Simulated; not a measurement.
**What a change does: single-point calculation on C$_{2}$H$_{7}$InO**

System: C$_{2}$H$_{7}$InO.
Method of run A: RKS PBE-D4/def2-SVP.

The geometry comes from this level: PBE-D4/def2-SVP. Text and figures count atoms from 1; the logs count them from 0 in places.

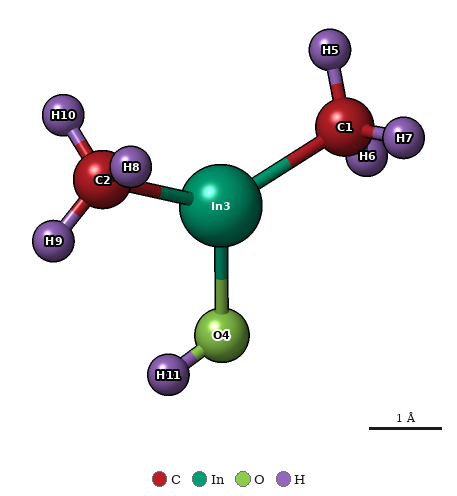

The structure (ball-and-stick view, seen at a tilt; atoms are numbered from 1 in the order of the input). Sticks mark near contacts. Bond lengths as drawn: C–H 1.11 Å, C–In 2.17 to 2.18 Å, H–O 0.98 Å and In–O 2.04 Å.

### Input, run A
```yaml
crystal:
  periodic: [false, false, false]
  atoms:
    - {symbol: C, position_ang: [2.071201, -0.523225, -0.110646]}
    - {symbol: C, position_ang: [-1.452643, 1.437696, -0.044272]}
    - {symbol: In, position_ang: [-0.076848, -0.252620, 0.024969]}
    - {symbol: O, position_ang: [-0.921337, -2.093648, 0.287840]}
    - {symbol: H, position_ang: [2.531078, 0.195807, -0.814772]}
    - {symbol: H, position_ang: [2.270040, -1.559407, -0.443387]}
    - {symbol: H, position_ang: [2.517168, -0.376424, 0.892958]}
    - {symbol: H, position_ang: [-1.220509, 2.135841, 0.783977]}
    - {symbol: H, position_ang: [-2.500252, 1.093928, 0.048987]}
    - {symbol: H, position_ang: [-1.326915, 1.975753, -1.004416]}
    - {symbol: H, position_ang: [-1.890983, -2.033691, 0.378751]}
basis:
  gaussian: {orbitals: def2-SVP, initial_orbitals: start.molden}
hamiltonian: {xc: pbe, dispersion: d4}
scf: {omitted_lower_state_checks: [starts]}
output: {orbitals: {seedname: orbitals}}
```

Launched with:
```bash
dft run in.yaml --threads 2 --pin off --events-out ev --progress --plain --max-ram 4352MiB
```

Hardware: 2 threads of Intel Xeon, 163 GiB of memory available, shared host.

### Output (run A)
```
Functional definition: PBE
  parameter kappa = 0.804
  parameter beta = 0.06672455060314922
  exchange = pbe_x(kappa = kappa, mu = beta*pi^2/3)
  correlation = pbe_c(beta = beta)
these checks for a lower state are left out or cut short: starts
1181 factors; their error is unknown
mean field evaluation 1: about -9400.1394 eV, gradient 2.8e1 eV
mean field evaluation 2: about -9400.5613 eV, gradient 6.2e-1 eV
mean field evaluation 4: about -9400.5370 eV, gradient 1.5e-1 eV
mean field -9400.53703212 eV, -345.4633640175 hartree, gradient 4.2e-5 eV, S^2 0.000000; 0 other end points of the search recorded, 0 dependent functions left out
reference -9400.53708103 eV, -345.4633658149 hartree; 24, 24 occupied and 79, 79 virtual orbitals, 1181 factors
Total energy: -9400.70580557 eV, -345.4695663276 hartree
Checks for a lower state left out: starts
```

For run B the input was changed thus:
```diff
-hamiltonian: {xc: pbe, dispersion: d4}
+correlation: {method: ccsd_t}
```

How does run B compare with run A?

The total energies belong to different models, so their difference says nothing on which is more stable or more accurate. The HOMO goes from −5.87 to −10.13 eV. The LUMO goes from −1.33 to 1.82 eV.

### Output (run B)
```
Functional definition: HF
  exchange = exact_x
  correlation = 0
these checks for a lower state are left out or cut short: starts
1128 factors; integrals over basis functions are off by at most 1.1e-3 eV
mean field evaluation 1: about -9353.2064 eV, gradient 3.2e1 eV
mean field evaluation 2: about -9354.0121 eV, gradient 1.1e0 eV
mean field evaluation 4: about -9354.0342 eV, gradient 1.1e-1 eV
mean field evaluation 8: about -9354.0343 eV, gradient 1.2e-6 eV
mean field -9354.03427012 eV, -343.7544190349 hartree, gradient 1.2e-6 eV, S^2 0.000000; 0 other end points of the search recorded, 0 dependent functions left out
7 core orbitals not correlated: weight in the atoms' cores, before any rotation towards them, 1.000 or more for the frozen orbitals, at most 0.000 for the correlated occupied ones
reference -9354.03427012 eV, -343.7544190349 hartree; 17, 17 occupied and 79, 79 virtual orbitals, 1128 factors
second order -15.81646921 eV of doubles, -0.00000000 eV of singles
cycle   1  -16.41645955 eV  change   -6.0e-1 eV  update   1.1e-1
cycle   2  -16.83771443 eV  change   -4.2e-1 eV  update   3.5e-2
cycle   3  -16.98181749 eV  change   -1.4e-1 eV  update   2.3e-2
cycle   4  -16.99043921 eV  change   -8.6e-3 eV  update   6.9e-3
cycle   5  -16.98711327 eV  change    3.3e-3 eV  update   3.3e-3
cycle   6  -16.98688471 eV  change    2.3e-4 eV  update   1.3e-3
cycle   7  -16.98656968 eV  change    3.2e-4 eV  update   4.3e-4
cycle   8  -16.98649952 eV  change    7.0e-5 eV  update   1.4e-4
cycle   9  -16.98652363 eV  change   -2.4e-5 eV  update   5.6e-5
cycle  10  -16.98652485 eV  change   -1.2e-6 eV  update   2.1e-5
perturbative correction -0.48334651 eV, -0.0177626565 hartree
Total energy: -9371.50414148 eV, -344.3964249659 hartree
Checks for a lower state left out: starts
```

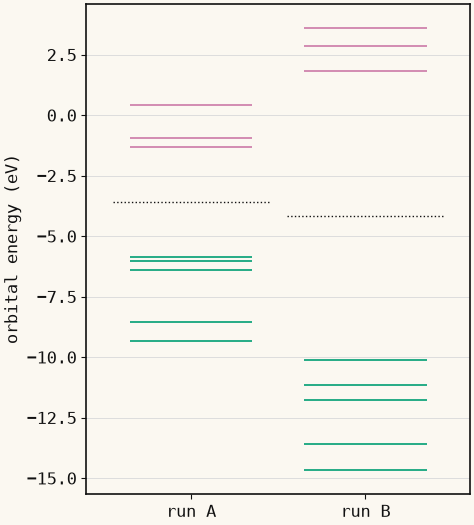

The five highest filled and three lowest empty orbital energies of the two runs; the dotted lines part filled from empty levels. The HOMO–LUMO gap is 4.54 eV in run A and 11.96 eV in run B.

### The two runs side by side

| quantity | run A | run B |
| --- | --- | --- |
| outcome | converged | converged |
| total energy (hartree) | −345.469566 | −344.396425 |
| HOMO (eV) | −5.87 | −10.13 |
| LUMO (eV) | −1.33 | 1.82 |
| basis functions | 103 | 103 |
| wall time (shared host) | 1.1 s | 11 s |
